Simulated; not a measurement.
## Sb₃Si: geometry relaxation (part 1 of 3)

The run: geometry relaxation of Sb₃Si (8 atoms in the cell). Method and program: DFT PBE, scalar-relativistic, plane waves, PAW.

The structure was made by swapping elements on the sites of another compound; it need not be a known phase. The run did not end well. It belongs to a series of runs on one base structure; here: ReO3 type (Pm-3m, No. 221); cell x2, atoms moved at random (sigma 0.05 Å) and cell strained at random (1.5 %), then relaxed without symmetry. Figures and captions count atoms from 1; the log counts them from 0 in places.

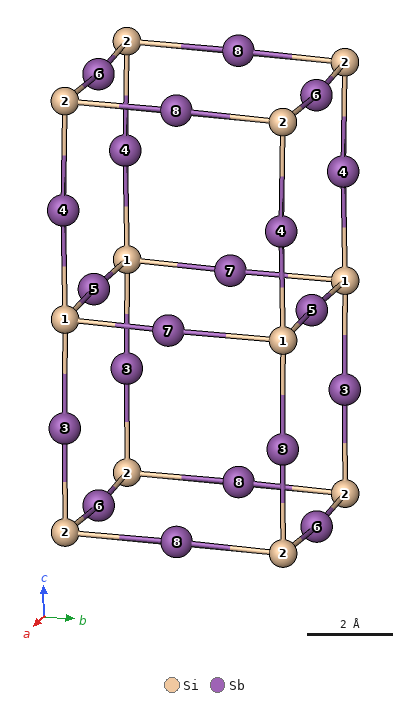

*The starting structure (ball-and-stick view of the cell of the calculation, seen slightly off an axis; atoms are numbered from 1 in the order of the input).*

## Input file
```yaml
crystal:
  lattice:
    - [0.0042800104, 5.3845362062, -0.0527574862]
    - [-0.0681012063, -0.0527574862, 5.306226671]
    - [10.5627804838, 0.0085600207, -0.1362024127]
  atoms:
    - { symbol: Si, position: [0.9966207444, 0.0020870615, 0.4978576513] }
    - { symbol: Si, position: [0.993455945, 0.0008716832, 0.0036077019] }
    - { symbol: Sb, position: [-0.0058109898, 0.9997233953, 0.2448563084] }
    - { symbol: Sb, position: [-0.0075489875, -0.0074443488, 0.7497322064] }
    - { symbol: Sb, position: [0.5175418056, -0.0021616452, 0.5014919106] }
    - { symbol: Sb, position: [0.4957998873, 0.0132848444, -0.002419758] }
    - { symbol: Sb, position: [0.0183907813, 0.4820801952, 0.498621069] }
    - { symbol: Sb, position: [-0.0084491863, 0.5115588145, 0.0062529103] }
basis:
  ecutwfc: 420
kpoints:
  mp_grid: { grid: [4, 4, 2] }
hamiltonian:
  xc: pbe
scf:
  occupations: { method: gaussian, width: 0.1 }
output:
  forces: true
  stress: true
  eigenvalues: true
relax:
  adjacent_minimum: "off"
  f_tol: 0.015
  max_steps: 120
  cell: { stress_tol: 0.15 }
```

Hardware: 1 thread of Intel Xeon (Granite Rapids), 192 GiB of memory available, shared host.

Launched with:
```bash
dft run input.yaml --threads 1 --pin off --max-ram 2560MiB --backend cpu --events-out ev --progress --plain --runs-dir out
```

## Output
```
Engine: dft, x86_64-unknown-linux-gnu
Pseudopotentials: kind: paw
Pseudopotential: Si, paw, valence charge 4, recommended cutoff 420 eV (normal), Si.paw
Pseudopotential: Sb, paw, valence charge 15, recommended cutoff 420 eV (normal), Sb.paw
Functional definition: PBE
  parameter kappa = 0.804
  parameter beta = 0.06672455060314922
  exchange = pbe_x(kappa = kappa, mu = beta*pi^2/3)
  correlation = pbe_c(beta = beta)
Crystal: 8 atoms, lattice volume = 301.716 Å³
Basis set: ecut = 420 eV, 5883 PW (Γ), exchange–correlation on 72×72×144 points (8 copies of the dense FFT grid, shifted against one another)
Bands: 59, of which v1, the nominal top of the filled ones, is band 49 counted from 1 (48 counted from 0)
Symmetry: 1 space group operations
Space group: P1 (ITA 1), of the structure as read, at distance tolerance 6.7e-5 Å
k-points: 20 of 32 (time reversal used)
Non-local potential: Si, projectors of the file, l = 0: 2, l = 1: 2, l = 2: 2
Non-local potential: Sb, projectors of the file, l = 0: 2, l = 1: 2, l = 2: 2, l = 3: 2
PAW form: soft (Blöchl's): semilocal exchange-correlation on the pseudo side does not see the compensation charge
PAW one-centre angular grid: Si, 110 points (default); XC on 64 Gauss nodes
PAW one-centre angular grid: Sb, 590 points (default); XC on 64 Gauss nodes
Initial density: superposition of atomic densities (neutral atoms: chi_scale 0, normalization atom), corrected by the library's trained network
Initial wavefunctions: pseudopotential atomic-orbital guess
Functional: x = pbe(κ = 0.804, μ = 0.2195149727645171), c = pbe(β = 0.06672455060314922)
SCF iter   1: F=—  HF=-40172.132651 eV  |F-HF|=—  |Δ(HF+E_count)|=         —  Δρ=2.53e-3  dr2=3.48e-2  ethr=1.77e-3  ⟨swp⟩=10.8  Hψ=5237  notcnv=0
preconditioner: auto → LDOS  [metal: Δε(μ)=0.062 eV  Ē_g=6.735 eV  σ=0.100 eV  W_gap=0.32  n_scr=54 (ndim 8)  ℏωp=13.2 eV  f_vac=0.127  D(μ)=4.16/eV (n_scr^D=16)  β→1.0]
SCF iter   2: F=—  HF=-40172.132659 eV  |F-HF|=—  |Δ(HF+E_count)|=   8.01e-6  Δρ=1.22e-3  dr2=1.59e-2  ethr=3.55e-5  ⟨swp⟩=2.9  Hψ=2358  notcnv=0  defer=20
SCF iter   3: F=—  HF=-40172.129340 eV  |F-HF|=—  |Δ(HF+E_count)|=   3.32e-3  Δρ=3.02e-4  dr2=5.53e-4  ethr=1.62e-5  ⟨swp⟩=2.0  Hψ=1472  notcnv=0  defer=20
SCF iter   4: F=—  HF=-40172.129483 eV  |F-HF|=—  |Δ(HF+E_count)|=   1.44e-4  Δρ=1.96e-4  dr2=2.66e-4  ethr=5.64e-7  ⟨swp⟩=2.1  Hψ=2117  notcnv=0  defer=20
SCF iter   5: F=—  HF=-40172.129434 eV  |F-HF|=—  |Δ(HF+E_count)|=   4.95e-5  Δρ=4.89e-5  dr2=1.71e-5  ethr=2.72e-7  ⟨swp⟩=2.0  Hψ=2080  notcnv=0  defer=20
SCF iter   6: F=—  HF=-40172.129496 eV  |F-HF|=—  |Δ(HF+E_count)|=   6.26e-5  Δρ=1.96e-5  dr2=2.19e-6  ethr=1.74e-8  ⟨swp⟩=2.0  Hψ=2173  notcnv=0  defer=17
SCF iter   7: F=—  HF=-40172.129496 eV  |F-HF|=—  |Δ(HF+E_count)|=   2.59e-7  Δρ=6.91e-6  dr2=2.70e-7  ethr=2.23e-9  ⟨swp⟩=2.0  Hψ=2115  notcnv=0  defer=17
SCF iter   8: F=-40172.129497 eV  HF=-40172.129497 eV  |F-HF|=6.84e-9  |Δ(HF+E_count)|=   4.74e-8  Δρ=2.31e-6  dr2=3.20e-8  ethr=1.02e-10  ⟨swp⟩=12.8  Hψ=5677  notcnv=0
SCF 1 converged in 8 iterations: F = -40172.129497 eV  dr2 = 3.20e-8
  greatest PAW one-centre occupation: 0.996 electrons in one spin orbital (limit 2), on the Sb atom at site 2 (counted from 0), in its partial waves of l = 2
relax step   1: F+E_penalty+E_count = -40172.12949653 eV  Δ(F+E_penalty+E_count) = +0.000e0 eV  max|allowed force component| = 8.439e-1 eV/Å  Δτ_max = 0.0000 Å  P = -0.812 GPa  Ω = 301.716 Å³  (8 SCF iters, dr2 threshold 1.00e-7 eV, accepted)
Crystal: 8 atoms, lattice volume = 289.474 Å³
Basis set: ecut = 420 eV, 5659 PW (Γ), exchange–correlation on 72×72×144 points (8 copies of the dense FFT grid, shifted against one another)
Initial density: handed on by an earlier stage of this run
Initial wavefunctions: those handed on with the density
iter 1 solved again at ethr=7.86e-5 eV; its pass at ethr=3.10e-3 eV (dr2=7.70e-2 eV) is discarded
SCF iter   1: F=—  HF=-40172.667719 eV  |F-HF|=—  |Δ(HF+E_count)|=         —  Δρ=3.90e-3  dr2=8.14e-2  ethr=7.86e-5  ⟨swp⟩=2.0  Hψ=6440  notcnv=0
preconditioner: auto → LDOS  [metal: Δε(μ)=0.105 eV  Ē_g=6.904 eV  σ=0.100 eV  W_gap=0.49  n_scr=54 (ndim 8)  ℏωp=13.5 eV  f_vac=0.126  D(μ)=3.23/eV (n_scr^D=16)  β→1.0]
SCF iter   2: F=—  HF=-40172.670189 eV  |F-HF|=—  |Δ(HF+E_count)|=   2.47e-3  Δρ=2.92e-3  dr2=6.90e-2  ethr=7.86e-5  ⟨swp⟩=3.4  Hψ=2475  notcnv=0
SCF iter   3: F=—  HF=-40172.652387 eV  |F-HF|=—  |Δ(HF+E_count)|=   1.78e-2  Δρ=6.68e-4  dr2=2.57e-3  ethr=7.04e-5  ⟨swp⟩=2.1  Hψ=2302  notcnv=0  defer=1
SCF iter   4: F=—  HF=-40172.651946 eV  |F-HF|=—  |Δ(HF+E_count)|=   4.40e-4  Δρ=1.55e-4  dr2=9.81e-5  ethr=2.63e-6  ⟨swp⟩=2.0  Hψ=2178  notcnv=0  defer=1
SCF iter   5: F=—  HF=-40172.652053 eV  |F-HF|=—  |Δ(HF+E_count)|=   1.07e-4  Δρ=5.13e-5  dr2=1.02e-5  ethr=1.00e-7  ⟨swp⟩=2.0  Hψ=2109  notcnv=0  defer=1
SCF iter   6: F=—  HF=-40172.652056 eV  |F-HF|=—  |Δ(HF+E_count)|=   3.08e-6  Δρ=1.73e-5  dr2=1.29e-6  ethr=1.04e-8  ⟨swp⟩=2.0  Hψ=2112  notcnv=0  defer=1
SCF iter   7: F=-40172.652056 eV  HF=-40172.652056 eV  |F-HF|=6.52e-9  |Δ(HF+E_count)|=   4.66e-7  Δρ=5.35e-6  dr2=1.28e-7  ethr=8.16e-10  ⟨swp⟩=9.2  Hψ=4758  notcnv=0
SCF 2 converged in 7 iterations: F = -40172.652056 eV  dr2 = 1.28e-7
relax step   2: F+E_penalty+E_count = -40172.65205638 eV  Δ(F+E_penalty+E_count) = -5.226e-1 eV  max|allowed force component| = 6.239e-1 eV/Å  Δτ_max = 0.1949 Å  P = +0.237 GPa  Ω = 289.474 Å³  energy of the carried Pulay correction = +1.806e-3 eV  (7 SCF iters, dr2 threshold 8.00e-7 eV, accepted)
Crystal: 8 atoms, lattice volume = 278.179 Å³
Basis set: ecut = 420 eV, 5455 PW (Γ), exchange–correlation on 72×72×144 points (8 copies of the dense FFT grid, shifted against one another)
iter 1 solved again at ethr=8.27e-5 eV; its pass at ethr=3.10e-3 eV (dr2=8.11e-2 eV) is discarded
SCF iter   1: F=—  HF=-40173.095502 eV  |F-HF|=—  |Δ(HF+E_count)|=         —  Δρ=4.06e-3  dr2=8.51e-2  ethr=8.27e-5  ⟨swp⟩=2.0  Hψ=6305  notcnv=0
preconditioner: auto → LDOS  [metal: Δε(μ)=0.034 eV  Ē_g=7.083 eV  σ=0.100 eV  W_gap=0.19  n_scr=54 (ndim 8)  ℏωp=13.7 eV  f_vac=0.117  D(μ)=3.01/eV (n_scr^D=14)  β→1.0]
SCF iter   2: F=—  HF=-40173.092432 eV  |F-HF|=—  |Δ(HF+E_count)|=   3.07e-3  Δρ=2.71e-3  dr2=5.41e-2  ethr=8.27e-5  ⟨swp⟩=2.8  Hψ=2382  notcnv=0
SCF iter   3: F=—  HF=-40173.078574 eV  |F-HF|=—  |Δ(HF+E_count)|=   1.39e-2  Δρ=7.33e-4  dr2=3.35e-3  ethr=5.52e-5  ⟨swp⟩=2.0  Hψ=2280  notcnv=0
SCF iter   4: F=—  HF=-40173.077849 eV  |F-HF|=—  |Δ(HF+E_count)|=   7.25e-4  Δρ=1.53e-4  dr2=8.65e-5  ethr=3.41e-6  ⟨swp⟩=2.0  Hψ=2177  notcnv=0
SCF iter   5: F=—  HF=-40173.077939 eV  |F-HF|=—  |Δ(HF+E_count)|=   8.99e-5  Δρ=4.78e-5  dr2=7.51e-6  ethr=8.82e-8  ⟨swp⟩=3.0  Hψ=2403  notcnv=0
SCF iter   6: F=—  HF=-40173.077942 eV  |F-HF|=—  |Δ(HF+E_count)|=   2.98e-6  Δρ=1.67e-5  dr2=1.11e-6  ethr=8.16e-10  ⟨swp⟩=9.5  Hψ=5595  notcnv=0
SCF iter   7: F=-40173.077942 eV  HF=-40173.077942 eV  |F-HF|=7.83e-9  |Δ(HF+E_count)|=   2.67e-7  Δρ=4.41e-6  dr2=7.36e-8  ethr=8.16e-10  ⟨swp⟩=5.5  Hψ=3912  notcnv=0
SCF 3 converged in 7 iterations: F = -40173.077942 eV  dr2 = 7.36e-8
  greatest PAW one-centre occupation: 0.996 electrons in one spin orbital (limit 2), on the Sb atom at site 3 (counted from 0), in its partial waves of l = 2
relax step   3: F+E_penalty+E_count = -40173.07794241 eV  Δ(F+E_penalty+E_count) = -4.259e-1 eV  max|allowed force component| = 1.218e0 eV/Å  Δτ_max = 0.1953 Å  P = +1.822 GPa  Ω = 278.179 Å³  energy of the carried Pulay correction = +3.540e-3 eV  (7 SCF iters, dr2 threshold 8.00e-7 eV, accepted)
Crystal: 8 atoms, lattice volume = 270.958 Å³
Basis set: ecut = 420 eV, 5321 PW (Γ), exchange–correlation on 72×72×144 points (8 copies of the dense FFT grid, shifted against one another)
iter 1 solved again at ethr=4.34e-5 eV; its pass at ethr=3.10e-3 eV (dr2=4.25e-2 eV) is discarded
SCF iter   1: F=—  HF=-40173.565502 eV  |F-HF|=—  |Δ(HF+E_count)|=         —  Δρ=3.87e-3  dr2=4.37e-2  ethr=4.34e-5  ⟨swp⟩=2.0  Hψ=6200  notcnv=0
preconditioner: auto → LDOS  [metal: Δε(μ)=0.098 eV  Ē_g=7.227 eV  σ=0.100 eV  W_gap=0.47  n_scr=52 (ndim 8)  ℏωp=13.9 eV  f_vac=0.112  D(μ)=2.37/eV (n_scr^D=8)  β→1.0]
SCF iter   2: F=—  HF=-40173.565261 eV  |F-HF|=—  |Δ(HF+E_count)|=   2.42e-4  Δρ=1.89e-3  dr2=2.30e-2  ethr=4.34e-5  ⟨swp⟩=2.0  Hψ=2329  notcnv=0
SCF iter   3: F=—  HF=-40173.559649 eV  |F-HF|=—  |Δ(HF+E_count)|=   5.61e-3  Δρ=7.52e-4  dr2=3.61e-3  ethr=2.35e-5  ⟨swp⟩=2.0  Hψ=2161  notcnv=0
SCF iter   4: F=—  HF=-40173.558747 eV  |F-HF|=—  |Δ(HF+E_count)|=   9.02e-4  Δρ=1.65e-4  dr2=1.27e-4  ethr=3.68e-6  ⟨swp⟩=2.0  Hψ=2016  notcnv=0
SCF iter   5: F=—  HF=-40173.558779 eV  |F-HF|=—  |Δ(HF+E_count)|=   3.24e-5  Δρ=4.50e-5  dr2=9.99e-6  ethr=1.30e-7  ⟨swp⟩=2.0  Hψ=2005  notcnv=0
SCF iter   6: F=—  HF=-40173.558782 eV  |F-HF|=—  |Δ(HF+E_count)|=   2.28e-6  Δρ=1.76e-5  dr2=2.02e-6  ethr=1.02e-8  ⟨swp⟩=2.0  Hψ=1914  notcnv=0
SCF iter   7: F=-40173.558782 eV  HF=-40173.558782 eV  |F-HF|=1.11e-8  |Δ(HF+E_count)|=   1.51e-7  Δρ=5.20e-6  dr2=9.28e-8  ethr=8.16e-10  ⟨swp⟩=7.3  Hψ=4531  notcnv=0
SCF 4 converged in 7 iterations: F = -40173.558782 eV  dr2 = 9.28e-8
relax step   4: F+E_penalty+E_count = -40173.55878183 eV  Δ(F+E_penalty+E_count) = -4.808e-1 eV  max|allowed force component| = 1.494e0 eV/Å  Δτ_max = 0.1953 Å  P = +3.021 GPa  Ω = 270.958 Å³  energy of the carried Pulay correction = +4.684e-3 eV  (7 SCF iters, dr2 threshold 8.00e-7 eV, accepted)
Crystal: 8 atoms, lattice volume = 269.028 Å³
Basis set: ecut = 420 eV, 5289 PW (Γ), exchange–correlation on 72×72×144 points (8 copies of the dense FFT grid, shifted against one another)
iter 1 solved again at ethr=3.57e-5 eV; its pass at ethr=3.10e-3 eV (dr2=3.49e-2 eV) is discarded
SCF iter   1: F=—  HF=-40174.153656 eV  |F-HF|=—  |Δ(HF+E_count)|=         —  Δρ=4.05e-3  dr2=3.43e-2  ethr=3.57e-5  ⟨swp⟩=1.9  Hψ=6275  notcnv=0
preconditioner: auto → LDOS  [metal: Δε(μ)=0.057 eV  Ē_g=7.287 eV  σ=0.100 eV  W_gap=0.31  n_scr=52 (ndim 8)  ℏωp=14.0 eV  f_vac=0.113  D(μ)=2.21/eV (n_scr^D=2)  β→1.0]
SCF iter   2: F=—  HF=-40174.152791 eV  |F-HF|=—  |Δ(HF+E_count)|=   8.65e-4  Δρ=1.35e-3  dr2=9.66e-3  ethr=3.50e-5  ⟨swp⟩=2.0  Hψ=2162  notcnv=0
SCF iter   3: F=—  HF=-40174.151378 eV  |F-HF|=—  |Δ(HF+E_count)|=   1.41e-3  Δρ=7.70e-4  dr2=4.10e-3  ethr=9.86e-6  ⟨swp⟩=2.0  Hψ=2162  notcnv=0
SCF iter   4: F=—  HF=-40174.150501 eV  |F-HF|=—  |Δ(HF+E_count)|=   8.78e-4  Δρ=2.85e-4  dr2=3.58e-4  ethr=4.19e-6  ⟨swp⟩=2.8  Hψ=2033  notcnv=0
SCF iter   5: F=—  HF=-40174.150472 eV  |F-HF|=—  |Δ(HF+E_count)|=   2.90e-5  Δρ=5.90e-5  dr2=3.93e-5  ethr=3.66e-7  ⟨swp⟩=2.0  Hψ=2161  notcnv=0
SCF iter   6: F=—  HF=-40174.150469 eV  |F-HF|=—  |Δ(HF+E_count)|=   2.95e-6  Δρ=1.80e-5  dr2=1.46e-6  ethr=4.01e-8  ⟨swp⟩=2.1  Hψ=1391  notcnv=0
SCF iter   7: F=-40174.150469 eV  HF=-40174.150469 eV  |F-HF|=5.60e-9  |Δ(HF+E_count)|=   3.96e-7  Δρ=6.13e-6  dr2=1.40e-7  ethr=8.16e-10  ⟨swp⟩=7.8  Hψ=4960  notcnv=0
SCF 5 converged in 7 iterations: F = -40174.150469 eV  dr2 = 1.40e-7
relax step   5: F+E_penalty+E_count = -40174.15046920 eV  Δ(F+E_penalty+E_count) = -5.917e-1 eV  max|allowed force component| = 1.210e0 eV/Å  Δτ_max = 0.1953 Å  P = +2.981 GPa  Ω = 269.028 Å³  energy of the carried Pulay correction = +4.995e-3 eV  (7 SCF iters, dr2 threshold 8.00e-7 eV, accepted)
Crystal: 8 atoms, lattice volume = 272.142 Å³
Basis set: ecut = 420 eV, 5337 PW (Γ), exchange–correlation on 72×72×144 points (8 copies of the dense FFT grid, shifted against one another)
iter 1 solved again at ethr=2.97e-5 eV; its pass at ethr=3.10e-3 eV (dr2=2.91e-2 eV) is discarded
```

Time and hardware: the PBE cell relaxation behind this (8 atoms in its input) was stopped at its time limit after 2.6 min of wall time on one thread of Intel Xeon 6975P-C (Granite Rapids). The machine was shared, so the time is rough. The program was a development build.
